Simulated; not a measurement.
# Run report: AlN₂H₆F, geometry relaxation

- system: AlN₂H₆F
- method: RKS PBE0-D4/def2-SVP

The input holds or restrains some coordinates. It belongs to a series of runs on one base structure; here: pulled along the bonds that form and break, towards end B.

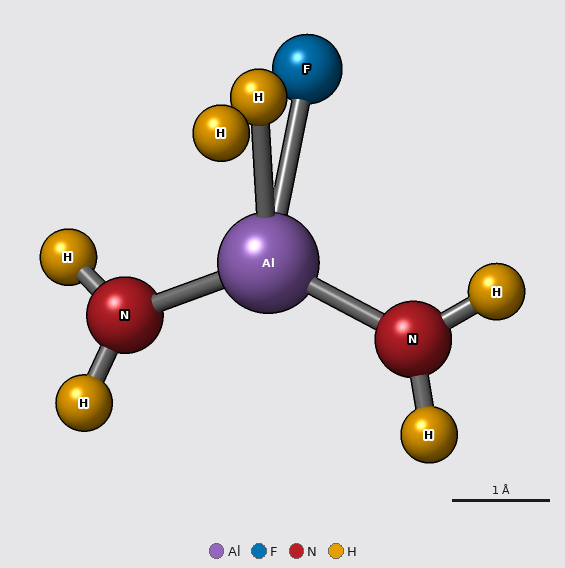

Fig. 1: The structure as given in the input (ball-and-stick view, seen at a tilt). Sticks mark near contacts. Bond lengths as drawn: Al–F 2.11 Å, Al–H 1.82 Å, Al–N 1.77 Å and H–N 1.01 Å.

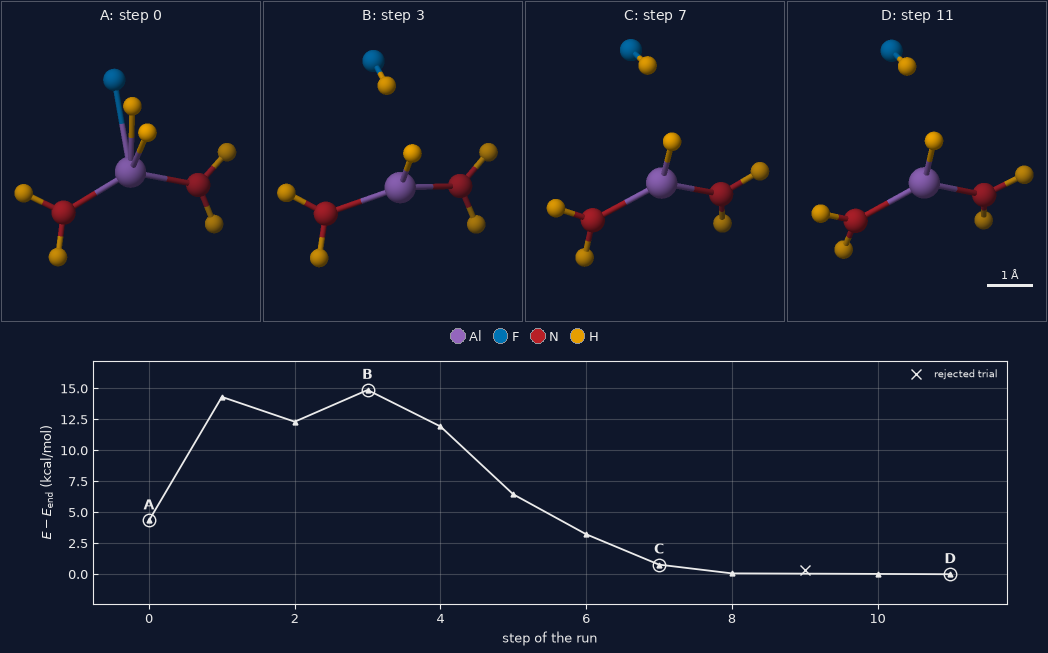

Fig. 2: Frames of the restrained relaxation (ball-and-stick view, seen at a tilt) above the curves, on which the letters mark them (the first geometry is step 0 here and step 1 in the log).

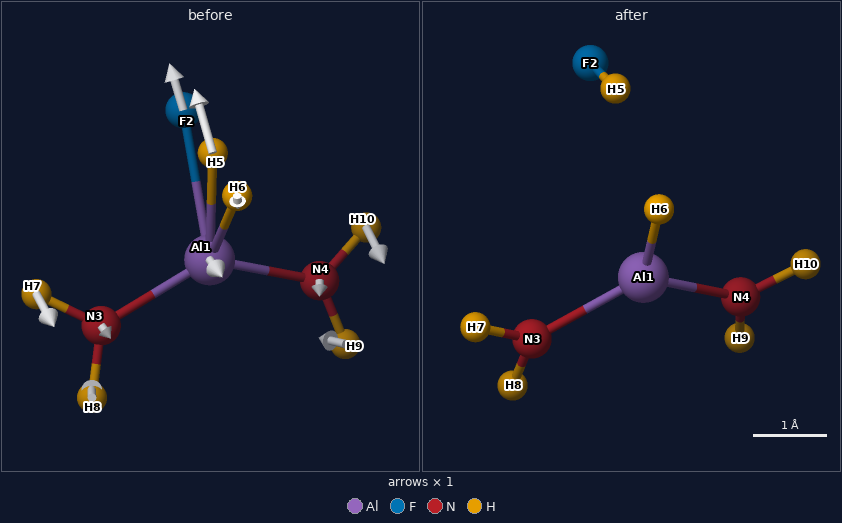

Fig. 3: Before (left) and after (right) the restrained relaxation, at one scale (ball-and-stick view, seen at a tilt). The white arrows give the displacements, at true length. The largest move after the best rigid fit is that of H5, 0.95 Å. Largest moves by element: H 0.95 Å, F 0.68 Å, Al 0.47 Å, N 0.24 Å. Distances before and after: Al1–F2 2.109 → 3.075 Å, Al1–H5 1.818 → 2.694 Å, Al1–H6 2.002 → 1.545 Å, F2–H5 1.209 → 0.912 Å. New bonds form: Al1–H6 (2.00 → 1.55 Å), F2–H5 (1.21 → 0.91 Å). Among the angles that change: N3–Al1–N4 134.0° → 122.8°, N3–Al1–H6 107.9° → 118.6°, N4–Al1–H6 109.2° → 118.4°. After 11 geometry steps the energy has fallen by 4.34 kcal/mol. The largest force component goes from 1.5 to 0.92 eV/Å. The line search rejected the trial step at point 9 (counted from 0) and went back. (Atoms are counted from 1 in the order of the input.)

The input that produced these results follows, with the program's output.

Input file:
```yaml
crystal:
  periodic: [false, false, false]
  atoms:
    - { symbol: Al, position_ang: [-0.0272, -0.0138, -0.0288] }
    - { symbol: F, position_ang: [0.7179, -1.6854, 1.0185] }
    - { symbol: "N", position_ang: [0.7883, 0.1705, -1.5873] }
    - { symbol: "N", position_ang: [-1.6518, 0.3621, 0.5607] }
    - { symbol: H, position_ang: [1.0951, -0.5688, 1.2889] }
    - { symbol: H, position_ang: [1.304, 0.3819, 1.4136] }
    - { symbol: H, position_ang: [1.54, -0.4313, -1.8945] }
    - { symbol: H, position_ang: [0.6247, 0.8683, -2.297] }
    - { symbol: H, position_ang: [-2.3317, 0.9855, 0.1457] }
    - { symbol: H, position_ang: [-2.0593, -0.069, 1.3801] }
basis:
  gaussian: { orbitals: def2-SVP }
hamiltonian:
  xc: pbe0
  dispersion: d4
relax:
  f_tol: 0.15
  max_steps: 25
  restrain:
    - { distance: [0, 5], at: 1.52, k: 30.0 }
    - { distance: [4, 1], at: 0.88, k: 30.0 }
    - { distance: [0, 1], at: 3.08, k: 30.0 }
    - { distance: [4, 5], at: 1.92, k: 30.0 }
```

Run as:
```bash
dft run input.yaml --threads 2 --pin off --max-ram 3072MiB --backend cpu --events-out ev --progress --plain --runs-dir out
```

Output:
```
The last accepted step is kept in [file] (removed where the run ends without a failure and the disk answers)
Engine: dft, x86_64-unknown-linux-gnu
Functional definition: PBE0
  parameter a = 0.25
  parameter kappa = 0.804
  parameter beta = 0.06672455060314922
  exchange = (1 - a)*pbe_x(kappa = kappa, mu = beta*pi^2/3) + a*exact_x
  correlation = pbe_c(beta = beta)
951 factors; integrals over basis functions are off by at most 4.6e-4 eV
mean field evaluation 1: about -12365.6637 eV, gradient 7.8e1 eV
mean field evaluation 2: about -12352.4780 eV, gradient 1.1e2 eV
mean field evaluation 4: about -12377.2800 eV, gradient 4.9e0 eV
mean field evaluation 8: about -12377.3377 eV, gradient 8.8e-2 eV
mean field -12377.33773584 eV, -454.8587721313 hartree, gradient 2.7e-5 eV, S^2 0.000000; 0 other end points of the search recorded, 0 dependent functions left out
the calculation of the forces begins
reference -12377.33776603 eV, -454.8587732407 hartree; 21, 21 occupied and 69, 69 virtual orbitals, 951 factors
relax step   1: F+E_penalty+E_count = -12377.46937534 eV  Δ(F+E_penalty+E_count) = +0.000e0 eV  max|allowed force component| = 1.471e0 eV/Å  E_restraint = 32.48502989 eV  max|allowed force component, restraints' pulls added| = 3.570e1 eV/Å  Δτ_max = 0.0000 Å  (25 SCF iters, accepted)
  distance Al 0 - H 5 = 2.0023 Å
  distance H 4 - F 1 = 1.2092 Å
  distance Al 0 - F 1 = 2.1086 Å
  distance H 4 - H 5 = 0.9813 Å
these checks for a lower state are left out or cut short: starts, cluster_reference, orbital_swaps, neighbouring_geometries, increment
952 factors; integrals over basis functions are off by at most 8.7e-4 eV
mean field evaluation 16: about -12376.1341 eV, gradient 1.4e1 eV
mean field -12376.91189425 eV, -454.8431227416 hartree, gradient 7.9e-6 eV, S^2 0.000000; 0 other end points of the search recorded, 0 dependent functions left out
[... from here on the field's lines of each further geometry are left out, up to the last ...]
relax step   2: F+E_penalty+E_count = -12377.03657889 eV  Δ(F+E_penalty+E_count) = +4.328e-1 eV  max|allowed force component| = 2.445e0 eV/Å  E_restraint = 15.79918787 eV  max|allowed force component, restraints' pulls added| = 2.557e1 eV/Å  Δτ_max = 0.1949 Å  (33 SCF iters, accepted)
relax step   3: F+E_penalty+E_count = -12377.12348134 eV  Δ(F+E_penalty+E_count) = -8.690e-2 eV  max|allowed force component| = 1.368e0 eV/Å  E_restraint = 5.47823797 eV  max|allowed force component, restraints' pulls added| = 1.308e1 eV/Å  Δτ_max = 0.1945 Å  (27 SCF iters, accepted)
relax step   4: F+E_penalty+E_count = -12377.01236818 eV  Δ(F+E_penalty+E_count) = +1.111e-1 eV  max|allowed force component| = 2.471e0 eV/Å  E_restraint = 0.50966581 eV  max|allowed force component, restraints' pulls added| = 5.980e0 eV/Å  Δτ_max = 0.1942 Å  (28 SCF iters, accepted)
relax step   5: F+E_penalty+E_count = -12377.14005602 eV  Δ(F+E_penalty+E_count) = -1.277e-1 eV  max|allowed force component| = 1.780e0 eV/Å  E_restraint = 0.03943646 eV  max|allowed force component, restraints' pulls added| = 1.727e0 eV/Å  Δτ_max = 0.1943 Å  (27 SCF iters, accepted)
relax step   6: F+E_penalty+E_count = -12377.37782884 eV  Δ(F+E_penalty+E_count) = -2.378e-1 eV  max|allowed force component| = 9.484e-1 eV/Å  E_restraint = 0.04598491 eV  max|allowed force component, restraints' pulls added| = 1.338e0 eV/Å  Δτ_max = 0.1950 Å  (28 SCF iters, accepted)
relax step   7: F+E_penalty+E_count = -12377.51756144 eV  Δ(F+E_penalty+E_count) = -1.397e-1 eV  max|allowed force component| = 6.730e-1 eV/Å  E_restraint = 0.03035775 eV  max|allowed force component, restraints' pulls added| = 6.433e-1 eV/Å  Δτ_max = 0.1999 Å  (27 SCF iters, accepted)
relax step   8: F+E_penalty+E_count = -12377.62396180 eV  Δ(F+E_penalty+E_count) = -1.064e-1 eV  max|allowed force component| = 8.359e-1 eV/Å  E_restraint = 0.02477583 eV  max|allowed force component, restraints' pulls added| = 2.938e-1 eV/Å  Δτ_max = 0.2000 Å  (27 SCF iters, accepted)
relax step   9: F+E_penalty+E_count = -12377.65459507 eV  Δ(F+E_penalty+E_count) = -3.063e-2 eV  max|allowed force component| = 9.170e-1 eV/Å  E_restraint = 0.02519288 eV  max|allowed force component, restraints' pulls added| = 3.624e-2 eV/Å  Δτ_max = 0.1579 Å  (27 SCF iters, accepted)
relax step  10: F+E_penalty+E_count = -12377.64192527 eV  Δ(F+E_penalty+E_count) = +1.267e-2 eV  max|allowed force component| = 6.973e-1 eV/Å  E_restraint = 0.02988426 eV  max|allowed force component, restraints' pulls added| = 6.755e-1 eV/Å  Δτ_max = 0.1592 Å  (28 SCF iters, rejected (line search))
relax step  11: F+E_penalty+E_count = -12377.65652929 eV  Δ(F+E_penalty+E_count) = -1.934e-3 eV  max|allowed force component| = 9.116e-1 eV/Å  E_restraint = 0.02564475 eV  max|allowed force component, restraints' pulls added| = 2.464e-1 eV/Å  Δτ_max = 0.0773 Å  (25 SCF iters, accepted)
the calculation of the forces begins
reference -12377.54326025 eV, -454.8663250140 hartree; 21, 21 occupied and 69, 69 virtual orbitals, 951 factors
relax step  12: F+E_penalty+E_count = -12377.65763760 eV  Δ(F+E_penalty+E_count) = -1.108e-3 eV  max|allowed force component| = 9.168e-1 eV/Å  E_restraint = 0.02532250 eV  max|allowed force component, restraints' pulls added| = 1.335e-2 eV/Å  Δτ_max = 0.0185 Å  (25 SCF iters, accepted)
  distance Al 0 - H 5 = 1.5452 Å
  distance H 4 - F 1 = 0.9121 Å
  distance Al 0 - F 1 = 3.0755 Å
  distance H 4 - H 5 = 1.9177 Å
951 factors; integrals over basis functions are off by at most 7.3e-4 eV
mean field evaluation 96: about -12377.5260 eV, gradient 6.0e-1 eV
mean field -12377.54323166 eV, -454.8663239634 hartree, gradient 7.5e-5 eV, S^2 0.000000; 1 other end points of the search recorded, 0 dependent functions left out
the calculation of the forces begins
reference -12377.54326025 eV, -454.8663250140 hartree; 21, 21 occupied and 69, 69 virtual orbitals, 951 factors
Total energy: -12377.65766619 eV, -454.8705293546 hartree
Atom 0 at     0.095630     0.424723     0.077649 Å, force    -0.455820    -0.112212    -0.504742 eV/Å
Atom 1 at     0.957571    -2.276721     1.268417 Å, force    -0.371890    -0.723392    -0.378519 eV/Å
Atom 2 at     0.714356     0.394944    -1.581247 Å, force     0.006278    -0.004522     0.007387 eV/Å
Atom 3 at    -1.625895     0.596047     0.457130 Å, force     0.012236     0.002788     0.000346 eV/Å
Atom 4 at     1.273255    -1.478735     1.577355 Å, force     0.325893     0.916781     0.312804 eV/Å
Atom 5 at     1.107983     0.402630     1.244788 Å, force     0.495709    -0.081584     0.574784 eV/Å
Atom 6 at     1.694174     0.276955    -1.810935 Å, force     0.000990     0.004040    -0.003623 eV/Å
Atom 7 at     0.164380     0.410982    -2.431601 Å, force    -0.005023    -0.000760    -0.007652 eV/Å
Atom 8 at    -2.393725     0.597095    -0.203554 Å, force    -0.003183     0.003024    -0.000439 eV/Å
Atom 9 at    -1.987729     0.652081     1.401898 Å, force    -0.005189    -0.004163    -0.000345 eV/Å
Dipole moment:    -0.094063     0.282848    -0.126267 e Å
```

Trajectory as extended XYZ (Å, eV, eV/Å), 11 of the 12 frames kept, from step=1 to step=12:
```
10
Properties=species:S:1:pos:R:3:forces:R:3 step=1 energy=-12377.46938
Al   -0.0272   -0.0138   -0.0288    0.9690  -1.2789   1.2915
F     0.7179   -1.6854    1.0185   -1.1400   0.9508  -1.4709
N     0.7883    0.1705   -1.5873   -0.2083  -0.0152   0.1247
N    -1.6518    0.3621    0.5607    0.1112   0.0444  -0.2265
H     1.0951   -0.5688    1.2889    0.9482   0.7050   1.0350
H     1.3040    0.3819    1.4136   -0.7392  -0.3822  -0.7620
H     1.5400   -0.4313   -1.8945    0.1330  -0.1233   0.0944
H     0.6247    0.8683   -2.2970   -0.1748   0.1419  -0.0851
H    -2.3317    0.9855    0.1457    0.0144   0.0080  -0.1371
H    -2.0593   -0.0690    1.3801    0.0866  -0.0506   0.1361
10
Properties=species:S:1:pos:R:3:forces:R:3 step=2 energy=-12377.03658
Al   -0.0009    0.1389   -0.0162    1.0377  -0.3121   1.3549
F     0.7838   -1.8054    1.1065   -0.1372   2.4451  -0.5347
N     0.7862    0.1767   -1.5918   -0.0687  -0.1116  -0.0839
N    -1.6545    0.3677    0.5573    0.0055  -0.0200  -0.0951
H     1.0585   -0.7593    1.2709    0.4330  -1.1766   0.7013
H     1.2533    0.5279    1.3404   -1.0507  -1.1230  -0.9853
H     1.5399   -0.4324   -1.8906   -0.0038   0.0022   0.1655
H     0.6249    0.8695   -2.3022   -0.1674   0.1989  -0.3284
H    -2.3354    0.9860    0.1450   -0.2220   0.0492  -0.2083
H    -2.0557   -0.0696    1.3804    0.1737   0.0479   0.0140
10
Properties=species:S:1:pos:R:3:forces:R:3 step=3 energy=-12377.12348
Al    0.0196    0.3102   -0.0117    0.9972  -0.1985   1.3683
F     0.8421   -1.8933    1.1814   -0.1262   1.1039  -0.3201
N     0.7835    0.1791   -1.5965   -0.1683   0.0517  -0.1697
N    -1.6569    0.3702    0.5539    0.0195   0.1078  -0.1990
H     1.0554   -0.9527    1.2917    0.4191  -0.6033   0.5766
H     1.1850    0.6325    1.2530   -0.8184  -0.8081  -0.7302
H     1.5397   -0.4325   -1.8871   -0.0534   0.0614   0.2278
H     0.6239    0.8701   -2.3084   -0.1175   0.1572  -0.5094
H    -2.3403    0.9853    0.1431   -0.4001   0.0181  -0.2115
H    -2.0520   -0.0689    1.3805    0.2483   0.1099  -0.0326
10
Properties=species:S:1:pos:R:3:forces:R:3 step=4 energy=-12377.01237
Al    0.0405    0.4855   -0.0054    0.0436  -0.9643   0.3340
F     0.8968   -2.0012    1.2534   -0.6831  -2.1762  -0.4860
N     0.7752    0.1891   -1.6007   -0.3548   0.3878  -0.0779
N    -1.6556    0.3807    0.5459    0.1434   0.3673  -0.3727
H     1.0893   -1.1341    1.3524    0.8480   2.4713   0.6261
H     1.0914    0.7112    1.1435    0.2726  -0.2967   0.4480
H     1.5352   -0.4265   -1.8769   -0.0919   0.1317   0.2918
H     0.6209    0.8728   -2.3253   -0.0575   0.0031  -0.5391
H    -2.3534    0.9839    0.1360   -0.4340  -0.1002  -0.1632
H    -2.0404   -0.0615    1.3772    0.3136   0.1761  -0.0610
10
Properties=species:S:1:pos:R:3:forces:R:3 step=5 energy=-12377.14006
Al    0.0392    0.5175   -0.0104   -0.0842  -1.0261   0.0937
F     0.9391   -2.0815    1.3019   -0.5771  -1.4914  -0.4810
N     0.7495    0.2319   -1.6204   -0.3928   0.5916  -0.1916
N    -1.6606    0.4288    0.5216   -0.0786   0.5408  -0.4977
H     1.1920   -1.2355    1.4825    0.6089   1.7803   0.4757
H     1.0688    0.6614    1.1412    0.4953  -0.1949   0.6563
H     1.5195   -0.3777   -1.8759   -0.0105   0.1098   0.2381
H     0.5727    0.8838   -2.3762   -0.0373  -0.1902  -0.2842
H    -2.3924    0.9686    0.0685   -0.1570  -0.2967  -0.0212
H    -2.0279    0.0027    1.3671    0.2333   0.1767   0.0117
10
Properties=species:S:1:pos:R:3:forces:R:3 step=7 energy=-12377.51756
Al    0.0654    0.4358    0.0227   -0.2990  -0.3373  -0.3532
F     0.9866   -2.1999    1.3245   -0.2171  -0.4174  -0.2488
N     0.7257    0.3179   -1.6255   -0.3289   0.4139  -0.2995
N    -1.6448    0.5255    0.4906   -0.4738   0.3250  -0.6008
H     1.2550   -1.3707    1.6143    0.1829   0.6397   0.1695
H     1.0737    0.4923    1.1895    0.5486  -0.2214   0.6730
H     1.6262   -0.0964   -1.8530   -0.1368   0.1801   0.0479
H     0.3195    0.7710   -2.4493    0.2161  -0.4045   0.2772
H    -2.4151    0.7842   -0.1435    0.4475  -0.3520   0.5563
H    -1.9921    0.3403    1.4295    0.0604   0.1739  -0.2216
10
Properties=species:S:1:pos:R:3:forces:R:3 step=8 energy=-12377.62396
Al    0.0935    0.4159    0.0621   -0.4432  -0.1801  -0.5324
F     0.9949   -2.2461    1.3165   -0.3115  -0.6578  -0.3574
N     0.6896    0.3577   -1.6028    0.0958   0.1299  -0.2061
N    -1.6256    0.5575    0.4432   -0.2938   0.1225   0.0187
H     1.2898   -1.4473    1.6475    0.2605   0.8359   0.2706
H     1.0976    0.4128    1.2328    0.5265  -0.1273   0.6176
H     1.6422    0.0892   -1.8340   -0.1269   0.0976  -0.0382
H     0.1911    0.6469   -2.4421    0.1210  -0.1780   0.1804
H    -2.3912    0.6764   -0.2184    0.1809  -0.1018   0.2107
H    -1.9818    0.5370    1.3951   -0.0093   0.0590  -0.1637
10
Properties=species:S:1:pos:R:3:forces:R:3 step=9 energy=-12377.65459
Al    0.0904    0.4034    0.0693   -0.4733  -0.0719  -0.5152
F     0.9810   -2.2777    1.2849   -0.3597  -0.7337  -0.3983
N     0.7071    0.3840   -1.5917    0.0194   0.0197  -0.0016
N    -1.6297    0.5912    0.4521    0.0042  -0.0039  -0.0232
H     1.2850   -1.4842    1.6159    0.3031   0.9170   0.3157
H     1.0969    0.3868    1.2415    0.5010  -0.0858   0.5705
H     1.6838    0.2410   -1.8210    0.0028  -0.0013   0.0017
H     0.1726    0.4969   -2.4453   -0.0135  -0.0325   0.0354
H    -2.4030    0.5789   -0.2030    0.0216   0.0012   0.0161
H    -1.9840    0.6796    1.3973   -0.0054  -0.0088  -0.0013
10
Properties=species:S:1:pos:R:3:forces:R:3 step=10 energy=-12377.64192 accepted=F
Al    0.1138    0.4644    0.0991   -0.6108  -0.1628  -0.6073
F     0.9124   -2.2854    1.2291   -0.2844  -0.4790  -0.2742
N     0.7300    0.3967   -1.5616   -0.3240  -0.0561  -0.6060
N    -1.6161    0.5929    0.4719   -0.0867   0.0013  -0.0784
H     1.2235   -1.4608    1.4790    0.2841   0.6973   0.2662
H     1.1233    0.4514    1.2692    0.4985  -0.0985   0.5546
H     1.7147    0.2950   -1.7895   -0.1168   0.0117  -0.0094
H     0.1654    0.3394   -2.4231    0.4565   0.0640   0.6755
H    -2.3869    0.5110   -0.1880    0.1734   0.0445   0.1471
H    -1.9800    0.6952    1.4137    0.0103  -0.0225  -0.0680
10
Properties=species:S:1:pos:R:3:forces:R:3 step=11 energy=-12377.65653
Al    0.0956    0.4220    0.0773   -0.4798  -0.0973  -0.5137
F     0.9622   -2.2780    1.2655   -0.3638  -0.7194  -0.3850
N     0.7163    0.4011   -1.5818   -0.1197  -0.0159  -0.2315
N    -1.6267    0.5968    0.4575   -0.0044  -0.0056  -0.0075
H     1.2713   -1.4807    1.5831    0.3163   0.9116   0.3161
H     1.1051    0.3981    1.2467    0.4978  -0.0783   0.5746
H     1.6955    0.2706   -1.8114   -0.0361   0.0093   0.0030
H     0.1642    0.4203   -2.4386    0.1541  -0.0034   0.2464
H    -2.3974    0.5793   -0.2011    0.0297   0.0101   0.0261
H    -1.9862    0.6705    1.4026    0.0059  -0.0111  -0.0285
10
Properties=species:S:1:pos:R:3:forces:R:3 step=12 energy=-12377.65764
Al    0.0956    0.4247    0.0776   -0.4558  -0.1122  -0.5047
F     0.9576   -2.2767    1.2684   -0.3719  -0.7234  -0.3785
N     0.7144    0.3949   -1.5812    0.0063  -0.0045   0.0074
N    -1.6259    0.5960    0.4571    0.0122   0.0028   0.0003
H     1.2733   -1.4787    1.5774    0.3259   0.9168   0.3128
H     1.1080    0.4026    1.2448    0.4957  -0.0816   0.5748
H     1.6942    0.2770   -1.8109    0.0010   0.0040  -0.0036
H     0.1644    0.4110   -2.4316   -0.0050  -0.0008  -0.0077
H    -2.3937    0.5971   -0.2036   -0.0032   0.0030  -0.0004
H    -1.9877    0.6521    1.4019   -0.0052  -0.0042  -0.0003
```

Summary:

- outcome: converged under the restraints of the input
- total energy: −12377.6577 eV
- mean-field energy: −12377.5433 eV
- largest force (length of the vector) at the end, held atoms and coordinates included: 1.022 eV/Å
- hardware: 2 threads of Intel Xeon (Granite Rapids), 16 GiB of memory available, shared host
- wall time: 24 s (CPU time 44 s)
- peak memory: 0.19 GiB
